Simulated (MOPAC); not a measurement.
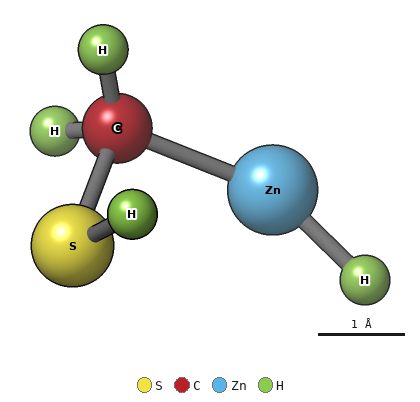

Fig. 1: The input geometry (ball-and-stick view, seen at a tilt). Sticks mark near contacts. Bond lengths as drawn: C–H 1.09 Å, C–S 1.85 Å, C–Zn 2.02 Å, H–S 1.33 Å and H–Zn 1.52 Å.

# CH₄SZn: geometry relaxation (part 1 of 2)

CH₄SZn, SMILES S[CH2][ZnH], computed with PM7, closed shell, dispersion built in, COSMO solvent ethanol (MOPAC 23.2.5).

The geometry comes from this level: GFN2-xTB.

Input file (job.py)
```python
from ase.calculators.mopac import MOPAC
from ase.vibrations import Vibrations
from ase.optimize import FIRE
from ase.io import read

atoms = read("mol.xyz")
mopac = MOPAC(label="job", method="PM7", task="1SCF GRADIENTS ITRY=400 EPS=24.9 PL PULAY AUX(PRECISION=6) THREADS=1", charge=0)
atoms.calc = mopac
opt = FIRE(atoms, trajectory="opt.traj")
done = opt.run(fmax=0.1, steps=150)
print("converged:", done)
energy = atoms.get_potential_energy()
print("energy / eV: %.6f" % energy)
print("forces (eV/A):")
for sym, f in zip(atoms.get_chemical_symbols(), atoms.get_forces()):
    print(f"{sym:2s} {f[0]:10.5f} {f[1]:10.5f} {f[2]:10.5f}")
print("dipole (e A):", atoms.get_dipole_moment().round(4))
print("final positions (A):")
for atom in atoms:
    print(f"{atom.symbol:2s} {atom.x:11.6f} {atom.y:11.6f} {atom.z:11.6f}")
vib = Vibrations(atoms, name="vib", delta=0.01)
vib.run()
vib.summary()
```

File mol.xyz
```
7

S     -1.071830     0.868040    -0.652430
C     -0.098060     0.234900     0.782330
Zn     1.371290    -0.645160    -0.280810
H     -1.647000    -0.287040    -0.990000
H     -0.792480    -0.306990     1.417350
H      0.186360     1.141620     1.312020
H      2.051720    -1.005380    -1.588460
```

Hardware: 1 thread of Arm Neoverse N1, 60 GiB of memory available, shared host.

Run as:
```bash
export ASE_MOPAC_COMMAND="mopac PREFIX.mop > /dev/null 2>&1"
python job.py
```

Output
```
Step          Energy          fmax
FIRE:    0         0.000458        2.721465
FIRE:    1        -0.132996        1.727235
FIRE:    2        -0.238333        1.012565
FIRE:    3        -0.264476        1.713485
FIRE:    4        -0.277367        1.523516
FIRE:    5        -0.297874        1.174109
FIRE:    6        -0.318004        0.724686
FIRE:    7        -0.333676        0.501238
FIRE:    8        -0.340617        0.504517
FIRE:    9        -0.343985        0.741061
FIRE:   10        -0.349285        0.889168
FIRE:   11        -0.364550        0.913557
FIRE:   12        -0.384047        0.788674
FIRE:   13        -0.410005        0.505691
FIRE:   14        -0.421176        0.425269
FIRE:   15        -0.436592        0.658392
FIRE:   16        -0.451965        0.776113
FIRE:   17        -0.501476        0.438746
FIRE:   18        -0.521945        0.313376
FIRE:   19        -0.536025        0.653611
FIRE:   20        -0.568346        0.446268
FIRE:   21        -0.597807        0.489878
FIRE:   22        -0.622199        0.538539
FIRE:   23        -0.661252        0.455417
FIRE:   24        -0.694046        0.443082
FIRE:   25        -0.721034        0.659904
FIRE:   26        -0.751132        0.368905
FIRE:   27        -0.772428        0.187688
FIRE:   28        -0.782161        0.617653
FIRE:   29        -0.798876        0.080195
converged: True
energy / eV: -0.798876
forces (eV/A):
S     0.03499   -0.01876   -0.02709
C    -0.00970    0.02558   -0.05188
Zn   -0.05560    0.00896    0.01394
H     0.03277    0.05417    0.04488
H     0.01577   -0.05143    0.05948
H    -0.06685    0.02231    0.00022
H     0.04862   -0.04083   -0.03954
dipole (e A): [ 1.4828 -0.7524 -0.3983]
final positions (A):
S    -1.791381    0.714595   -0.095493
C    -0.298481    0.310001    0.660864
Zn    1.362183   -0.652395   -0.374586
H    -1.742319    0.239607   -1.343850
H    -0.330268   -0.485795    1.389032
H     0.389144    1.118369    0.885315
H     2.411122   -1.244392   -1.121282
---------------------
  #    meV     cm^-1
---------------------
  0   11.7i     94.5i
  1    3.4i     27.4i
  2    2.2i     17.6i
  3    1.2i      9.5i
  4    2.0      16.4
  5    5.0      40.4
  6   15.0     121.1
  7   18.1     145.8
  8   35.1     283.0
  9   42.3     341.1
 10   48.7     392.6
 11   56.6     456.9
 12   80.9     652.6
 13  100.7     812.2
 14  112.0     903.2
 15  113.2     913.3
 16  159.2    1283.7
 17  296.8    2394.0
 18  313.6    2529.7
 19  331.3    2672.1
 20  337.9    2725.0
---------------------
Zero-point energy: 1.034 eV
```

Trajectory as extended XYZ (Å, eV, eV/Å), 30 frames, from step=0 to step=29
```
7
Properties=species:S:1:pos:R:3:forces:R:3 step=0 energy=0.00046
S    -1.0718    0.8680   -0.6524   -0.3338   0.1648   0.0807
C    -0.0981    0.2349    0.7823   -1.7917   1.5387   0.1754
Zn    1.3713   -0.6452   -0.2808    1.7852  -1.1424  -1.7072
H    -1.6470   -0.2870   -0.9900   -0.2556  -0.1183  -0.2721
H    -0.7925   -0.3070    1.4174    0.5675  -0.4498   0.0748
H     0.1864    1.1416    1.3120    0.5566  -0.2844   0.2189
H     2.0517   -1.0054   -1.5885   -0.5282   0.2914   1.4295
7
Properties=species:S:1:pos:R:3:forces:R:3 step=1 energy=-0.13300
S    -1.0752    0.8697   -0.6516   -0.3655   0.1127   0.0927
C    -0.1160    0.2503    0.7841   -1.2905   1.1335  -0.1821
Zn    1.3891   -0.6566   -0.2979    1.0736  -0.7189  -0.8767
H    -1.6496   -0.2882   -0.9927   -0.2125  -0.0582  -0.2512
H    -0.7868   -0.3115    1.4181    0.4869  -0.4375   0.0940
H     0.1919    1.1388    1.3142    0.5461  -0.1608   0.2523
H     2.0464   -1.0025   -1.5742   -0.2380   0.1291   0.8710
7
Properties=species:S:1:pos:R:3:forces:R:3 step=2 energy=-0.23833
S    -1.0824    0.8725   -0.6498   -0.4161   0.0436   0.1021
C    -0.1470    0.2772    0.7836   -0.6606   0.5754  -0.5077
Zn    1.4176   -0.6751   -0.3233    0.0304  -0.1170   0.4508
H    -1.6543   -0.2900   -0.9981   -0.1430   0.0305  -0.2182
H    -0.7761   -0.3206    1.4199    0.4067  -0.3692   0.0636
H     0.2032    1.1344    1.3191    0.5062  -0.0249   0.2495
H     2.0389   -0.9984   -1.5513    0.2763  -0.1384  -0.1401
7
Properties=species:S:1:pos:R:3:forces:R:3 step=3 energy=-0.26448
S    -1.0949    0.8756   -0.6467   -0.4837   0.0165   0.0721
C    -0.1844    0.3097    0.7757   -0.1823   0.1233  -0.3812
Zn    1.4436   -0.6935   -0.3397   -0.7415   0.3302   1.5090
H    -1.6606   -0.2911   -1.0060   -0.0794   0.1034  -0.1881
H    -0.7605   -0.3341    1.4224    0.3929  -0.1963  -0.0905
H     0.2207    1.1300    1.3271    0.3937  -0.0250   0.1049
H     2.0362   -0.9967   -1.5327    0.7002  -0.3521  -1.0261
7
Properties=species:S:1:pos:R:3:forces:R:3 step=4 energy=-0.27737
S    -1.0961    0.8756   -0.6466   -0.4838   0.0309   0.0702
C    -0.1849    0.3100    0.7748   -0.1759   0.1336  -0.3509
Zn    1.4417   -0.6927   -0.3359   -0.6531   0.2846   1.3467
H    -1.6608   -0.2908   -1.0065   -0.0837   0.0946  -0.1902
H    -0.7596   -0.3346    1.4221    0.3890  -0.1940  -0.0919
H     0.2217    1.1300    1.3274    0.3819  -0.0353   0.0909
H     2.0380   -0.9975   -1.5353    0.6256  -0.3143  -0.8747
7
Properties=species:S:1:pos:R:3:forces:R:3 step=5 energy=-0.29787
S    -1.0985    0.8758   -0.6462   -0.4850   0.0571   0.0674
C    -0.1858    0.3107    0.7729   -0.1607   0.1530  -0.2955
Zn    1.4382   -0.6912   -0.3288   -0.4899   0.1978   1.0485
H    -1.6613   -0.2903   -1.0075   -0.0912   0.0778  -0.1943
H    -0.7576   -0.3356    1.4217    0.3794  -0.1872  -0.0936
H     0.2237    1.1298    1.3278    0.3580  -0.0539   0.0654
H     2.0413   -0.9992   -1.5400    0.4894  -0.2445  -0.5981
7
Properties=species:S:1:pos:R:3:forces:R:3 step=6 energy=-0.31800
S    -1.1023    0.8761   -0.6457   -0.4809   0.0956   0.0650
C    -0.1871    0.3118    0.7704   -0.1491   0.1711  -0.2173
Zn    1.4336   -0.6892   -0.3190   -0.2768   0.0898   0.6637
H    -1.6619   -0.2896   -1.0089   -0.1021   0.0552  -0.1986
H    -0.7546   -0.3371    1.4210    0.3666  -0.1775  -0.0986
H     0.2265    1.1295    1.3285    0.3295  -0.0790   0.0279
H     2.0458   -1.0015   -1.5462    0.3128  -0.1552  -0.2422
7
Properties=species:S:1:pos:R:3:forces:R:3 step=7 energy=-0.33368
S    -1.1074    0.8767   -0.6449   -0.4786   0.1334   0.0665
C    -0.1888    0.3134    0.7672   -0.1270   0.1954  -0.1299
Zn    1.4283   -0.6870   -0.3078   -0.0450  -0.0268   0.2491
H    -1.6629   -0.2888   -1.0110   -0.1115   0.0304  -0.2037
H    -0.7506   -0.3391    1.4200    0.3510  -0.1668  -0.1039
H     0.2304    1.1289    1.3292    0.2880  -0.1037  -0.0151
H     2.0511   -1.0041   -1.5526    0.1232  -0.0618   0.1370
7
Properties=species:S:1:pos:R:3:forces:R:3 step=8 energy=-0.34062
S    -1.1143    0.8779   -0.6440   -0.4695   0.1671   0.0786
C    -0.1910    0.3157    0.7638   -0.1065   0.2092  -0.0531
Zn    1.4233   -0.6852   -0.2965    0.1641  -0.1332  -0.1242
H    -1.6643   -0.2879   -1.0138   -0.1177   0.0093  -0.2067
H    -0.7453   -0.3416    1.4186    0.3307  -0.1530  -0.1098
H     0.2352    1.1279    1.3297    0.2451  -0.1226  -0.0590
H     2.0564   -1.0068   -1.5578   -0.0462   0.0231   0.4742
7
Properties=species:S:1:pos:R:3:forces:R:3 step=9 energy=-0.34398
S    -1.1226    0.8797   -0.6428   -0.4557   0.1862   0.0983
C    -0.1934    0.3188    0.7605   -0.0862   0.2070  -0.0001
Zn    1.4196   -0.6842   -0.2869    0.3144  -0.2081  -0.3965
H    -1.6661   -0.2871   -1.0173   -0.1169  -0.0017  -0.2038
H    -0.7391   -0.3446    1.4168    0.3089  -0.1376  -0.1163
H     0.2406    1.1265    1.3300    0.2050  -0.1300  -0.0981
H     2.0609   -1.0091   -1.5603   -0.1694   0.0843   0.7165
7
Properties=species:S:1:pos:R:3:forces:R:3 step=10 energy=-0.34929
S    -1.1319    0.8821   -0.6413   -0.4346   0.1876   0.1279
C    -0.1960    0.3224    0.7575   -0.0666   0.1916   0.0235
Zn    1.4176   -0.6841   -0.2798    0.3913  -0.2438  -0.5465
H    -1.6682   -0.2863   -1.0212   -0.1114  -0.0028  -0.1974
H    -0.7322   -0.3479    1.4148    0.2877  -0.1243  -0.1247
H     0.2463    1.1247    1.3298    0.1729  -0.1253  -0.1311
H     2.0644   -1.0108   -1.5597   -0.2393   0.1170   0.8483
7
Properties=species:S:1:pos:R:3:forces:R:3 step=11 energy=-0.36455
S    -1.1431    0.8853   -0.6392   -0.4039   0.1707   0.1696
C    -0.1988    0.3268    0.7546   -0.0532   0.1539   0.0144
Zn    1.4173   -0.6851   -0.2753    0.3971  -0.2387  -0.5792
H    -1.6707   -0.2856   -1.0260   -0.0994   0.0102  -0.1850
H    -0.7241   -0.3517    1.4122    0.2628  -0.1090  -0.1317
H     0.2527    1.1223    1.3290    0.1497  -0.1089  -0.1575
H     2.0667   -1.0119   -1.5553   -0.2531   0.1217   0.8693
7
Properties=species:S:1:pos:R:3:forces:R:3 step=12 energy=-0.38405
S    -1.1562    0.8893   -0.6363   -0.3707   0.1337   0.2198
C    -0.2018    0.3319    0.7518   -0.0216   0.0902  -0.0316
Zn    1.4191   -0.6874   -0.2738    0.3105  -0.1852  -0.4667
H    -1.6738   -0.2848   -1.0317   -0.0773   0.0370  -0.1696
H    -0.7147   -0.3560    1.4090    0.2354  -0.0920  -0.1360
H     0.2599    1.1194    1.3274    0.1236  -0.0764  -0.1732
H     2.0676   -1.0125   -1.5464   -0.1999   0.0927   0.7573
7
Properties=species:S:1:pos:R:3:forces:R:3 step=13 energy=-0.41001
S    -1.1717    0.8942   -0.6319   -0.3327   0.0764   0.2690
C    -0.2050    0.3377    0.7489   -0.0040   0.0196  -0.0989
Zn    1.4229   -0.6908   -0.2755    0.1340  -0.0843  -0.1984
H    -1.6773   -0.2838   -1.0385   -0.0474   0.0797  -0.1450
H    -0.7039   -0.3609    1.4048    0.2112  -0.0788  -0.1405
H     0.2678    1.1159    1.3247    0.1111  -0.0396  -0.1859
H     2.0673   -1.0124   -1.5325   -0.0722   0.0270   0.4998
7
Properties=species:S:1:pos:R:3:forces:R:3 step=14 energy=-0.42118
S    -1.1902    0.8998   -0.6251   -0.2956   0.0141   0.3054
C    -0.2082    0.3436    0.7451    0.0222  -0.0629  -0.1704
Zn    1.4279   -0.6950   -0.2789   -0.1184   0.0559   0.1915
H    -1.6813   -0.2821   -1.0465   -0.0154   0.1304  -0.1162
H    -0.6911   -0.3665    1.3994    0.1832  -0.0687  -0.1364
H     0.2766    1.1122    1.3202    0.1012   0.0017  -0.1942
H     2.0663   -1.0120   -1.5141    0.1228  -0.0705   0.1202
7
Properties=species:S:1:pos:R:3:forces:R:3 step=15 energy=-0.43659
S    -1.2122    0.9056   -0.6146   -0.2661  -0.0345   0.3116
C    -0.2111    0.3486    0.7392    0.0423  -0.1063  -0.1935
Zn    1.4315   -0.6985   -0.2800   -0.3305   0.1769   0.5412
H    -1.6854   -0.2787   -1.0560    0.0096   0.1714  -0.0882
H    -0.6762   -0.3728    1.3924    0.1542  -0.0712  -0.1247
H     0.2867    1.1085    1.3135    0.0875   0.0291  -0.2098
H     2.0668   -1.0126   -1.4944    0.3031  -0.1655  -0.2367
7
Properties=species:S:1:pos:R:3:forces:R:3 step=16 energy=-0.45197
S    -1.2373    0.9108   -0.6004   -0.2565  -0.0456   0.2869
C    -0.2135    0.3524    0.7309    0.0758  -0.1216  -0.1546
Zn    1.4310   -0.6999   -0.2745   -0.3974   0.2130   0.6317
H    -1.6894   -0.2733   -1.0665    0.0281   0.1919  -0.0686
H    -0.6595   -0.3801    1.3839    0.1175  -0.0781  -0.0969
H     0.2978    1.1052    1.3042    0.0565   0.0427  -0.2302
H     2.0710   -1.0151   -1.4777    0.3759  -0.2024  -0.3682
```

Timing: the MOPAC run behind this (7 atoms in its input) took 8.4 s of wall time on one thread of Arm Neoverse N1. The machine was shared with other jobs.
